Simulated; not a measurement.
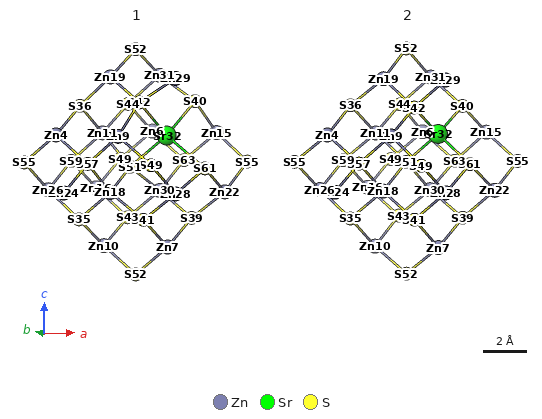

Two geometries of a defect cell of composition Zn31SrS32, drawn at one scale. One is the start of a relaxation, the other its converged end. Style: ball-and-stick. Shown: the atoms within 5.8 Å of the atom that moves most (axes of the cell of the calculation (origin shifted)), from a free direction.

All numbers below come from DFT, PBEsol, PAW, plane waves. Set-up: plane-wave cutoff 420 eV; k-point mesh 1 × 1 × 1; mesh shifted by (0.25, 0.25, 0.25); no spin polarisation; atoms relaxed in a fixed cell; force threshold 0.03 eV/Å; at most 80 steps.

> Which one is relaxed?

Structure 1 is the relaxed one. The largest move is that of S51, 0.42 Å along [−1 1 −1]. By element the largest moves are S 0.42 Å, Zn 0.13 Å, Sr 0.08 Å. The cell stays as it was. Some distances before and after: Sr32–S42 2.285 → 2.708 Å, Sr32–S40 2.307 → 2.728 Å, Sr32–S51 2.329 → 2.706 Å, Sr32–S61 2.344 → 2.708 Å. Bond angles that change, for instance: Zn9–S42–Sr32 110.8° → 99.6°, Zn18–S51–Sr32 109.6° → 99.5°, S35–Zn18–S51 109.9° → 100.3°. The energy falls by 4.139 eV per cell of the calculation in 4 geometry steps. Largest force component: 3.6 eV/Å at the start, 0.0086 eV/Å at the end.

Timing: the PBEsol relaxation behind this (64 atoms in its input) took 7.7 s on one NVIDIA GB300 GPU, with 8 threads of Arm Neoverse V2. Launch command: `dft run in.yaml --threads 8 --pin off --max-ram 118750MiB --runs-dir r --events-out ev --progress --plain --backend cuda --devices 0,`. The host was shared, and the program was a development build.
